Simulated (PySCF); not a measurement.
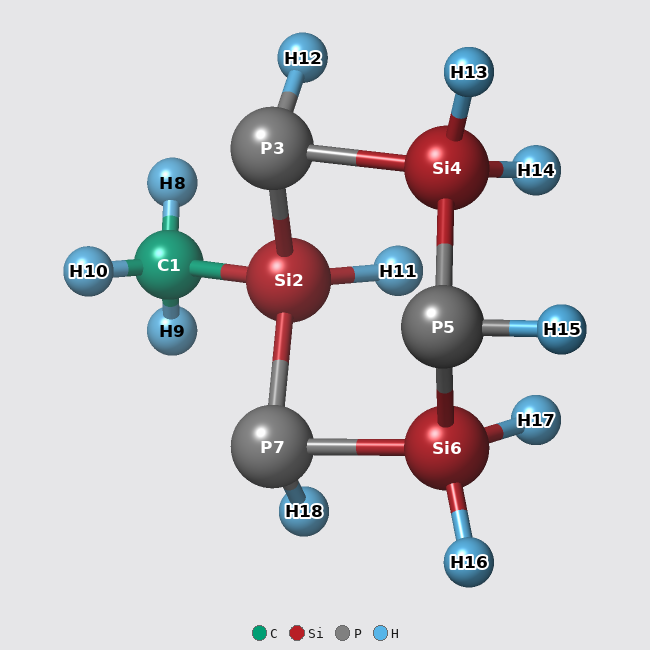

The computed structure is the end point of a PBE0-D3(BJ)/def2-SVP optimisation. No frequency run is at hand to confirm it as a minimum. Method: TDDFT CAM-B3LYP/def2-SVPD, vertical, gas phase, core orbitals frozen in the response (PySCF 2.14.0), and the same with a continuum solvent (IEF-PCM, Bondi radii x 1.2, gas-phase geometry).

How do dipole (D), HOMO–LUMO gap (eV), lowest singlet (eV) change in tetrahydrofuran (ε = 7.4), water (ε = 78.4)?

```tsv
medium	dipole (D)	HOMO–LUMO gap (eV)	lowest singlet (eV)
gas phase	2.08	8.91	5.87
tetrahydrofuran	2.98	9.00	5.96
water	3.32	9.03	5.98
```

Run times: 3 timed runs behind this (TDDFT CAM-B3LYP/def2-SVPD; inputs of 18 atoms) took 66 to 75 s of wall time each, on one thread (processor not recorded).
